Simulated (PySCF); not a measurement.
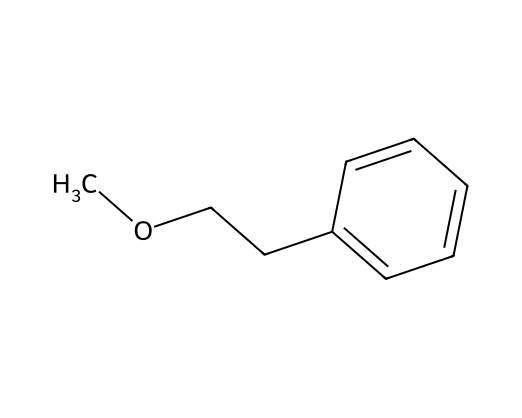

A structural formula.

> Write the SMILES.

COCCc1ccccc1

> What is the molecular formula?

C9H12O.

> An optimisation with PBE0-D3(BJ)/def2-SVP gave a structure of which point group?

C1. Other conformers may differ.

More results for the same structure follow; atom numbers are the same in all pictures, views and colours differ. The computed structure is the end point of a PBE0-D3(BJ)/def2-SVP optimisation. No frequency run is at hand to confirm it as a minimum.

### Dipole moment

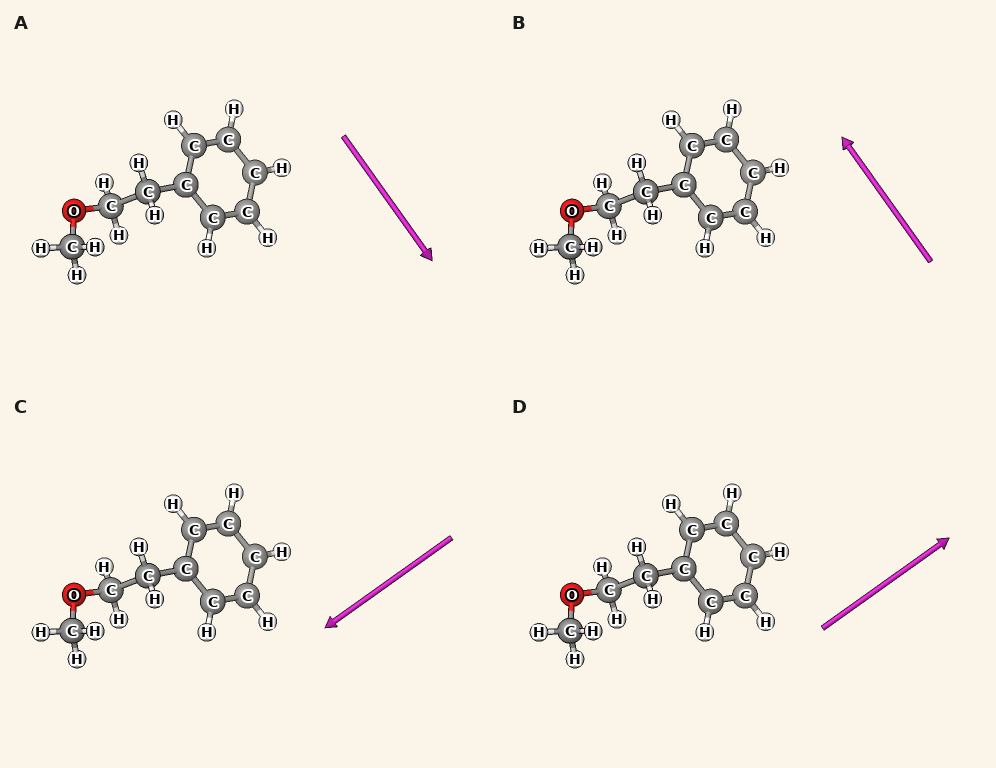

The same molecule four times, each with an arrow. No frequency run is at hand to confirm it as a minimum. Level of theory: PBE0/pcSseg-1 in chloroform (IEF-PCM) (PySCF 2.14.0).

> Which arrow points along the dipole moment, from the negative to the positive end?

A. The dipole moment is 1.38 D.

### Charges

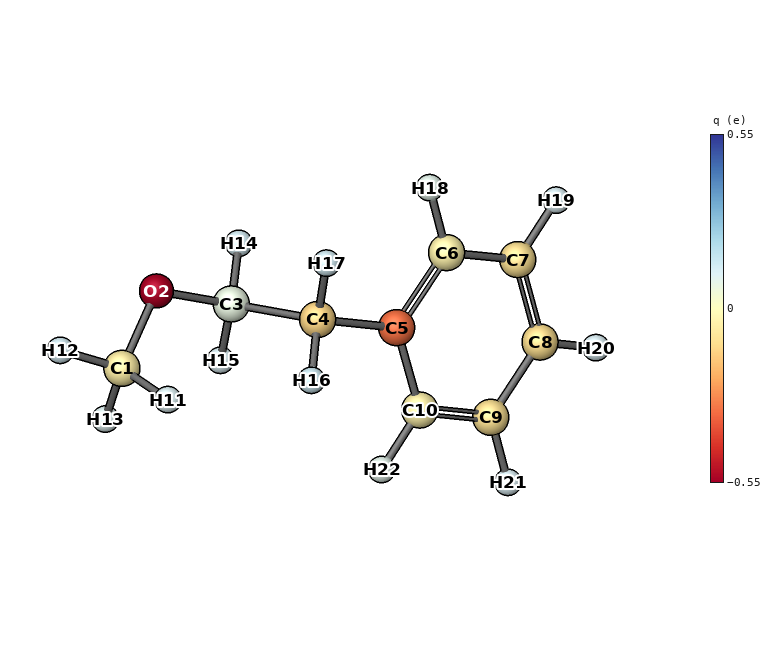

Atoms are coloured by their Mulliken charges. No frequency run is at hand to confirm it as a minimum. Level of theory: PBE0/pcSseg-1 in acetone (IEF-PCM) (PySCF 2.14.0).

Give the Mulliken charges atom by atom.

```json
{"atom": "C1", "value (e)": "−0.06"}
{"atom": "O2", "value (e)": "−0.53"}
{"atom": "C3", "value (e)": "0.07"}
{"atom": "C4", "value (e)": "−0.13"}
{"atom": "C5", "value (e)": "−0.32"}
{"atom": "C6", "value (e)": "−0.04"}
{"atom": "C7", "value (e)": "−0.10"}
{"atom": "C8", "value (e)": "−0.10"}
{"atom": "C9", "value (e)": "−0.10"}
{"atom": "C10", "value (e)": "−0.05"}
{"atom": "H11", "value (e)": "0.11"}
{"atom": "H12", "value (e)": "0.13"}
{"atom": "H13", "value (e)": "0.10"}
{"atom": "H14", "value (e)": "0.13"}
{"atom": "H15", "value (e)": "0.11"}
{"atom": "H16", "value (e)": "0.15"}
{"atom": "H17", "value (e)": "0.13"}
{"atom": "H18", "value (e)": "0.09"}
{"atom": "H19", "value (e)": "0.11"}
{"atom": "H20", "value (e)": "0.11"}
{"atom": "H21", "value (e)": "0.11"}
{"atom": "H22", "value (e)": "0.09"}
```

### Quadrupole coupling

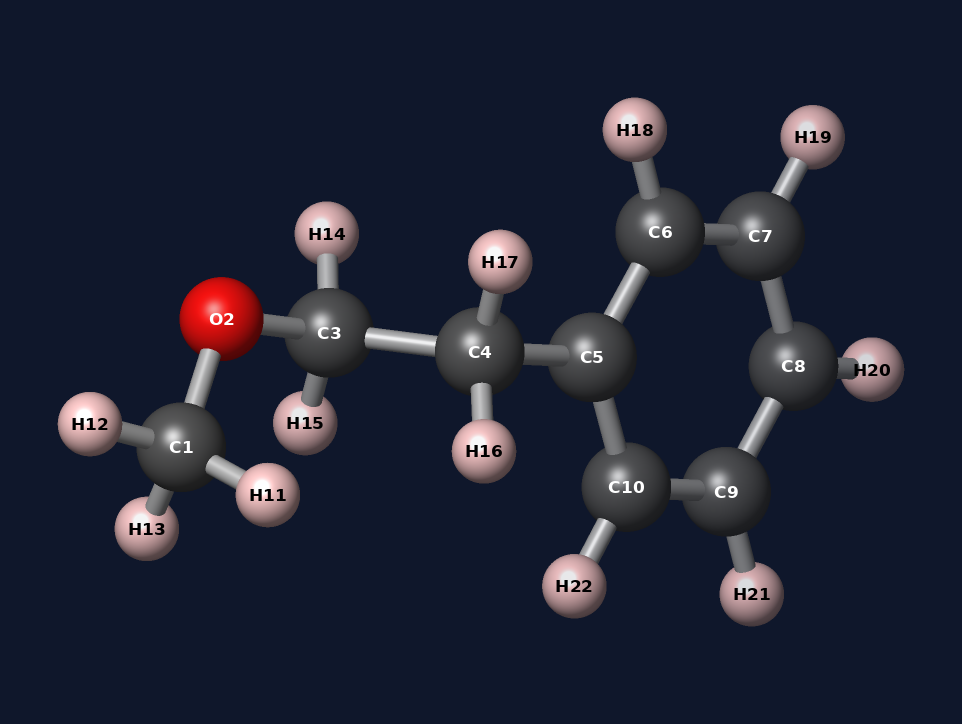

No frequency run is at hand to confirm it as a minimum. Electric field gradients from the ground-state density, PBE0/pcSseg-1 in acetone (IEF-PCM) (PySCF 2.14.0), non-relativistic apart from any core potentials.

Give the largest field-gradient component, the quadrupole coupling constant and the asymmetry for 17O at O2 (Q = −25.6 mb), 2H at H11 (Q = 2.86 mb), 2H at H12 (Q = 2.86 mb).

```tsv
atom	V_zz (a.u.)	e²qQ/h (MHz)	η
O2	1.998	−12.02	0.94
H11	0.271	0.182	0.09
H12	0.287	0.193	0.07
```

Mulliken values depend strongly on the basis set and can even reverse the polarity of a bond.

Wall time of the runs with 22 atoms in the input: PBE0/pcSseg-1 NMR shielding (2 runs), 1.8 to 2.2 min each; PBE0-D3(BJ)/def2-SVP geometry optimisation, 6.1 min. They ran on one thread (processor not recorded). The times give a sense of scale, and aren't a controlled comparison.
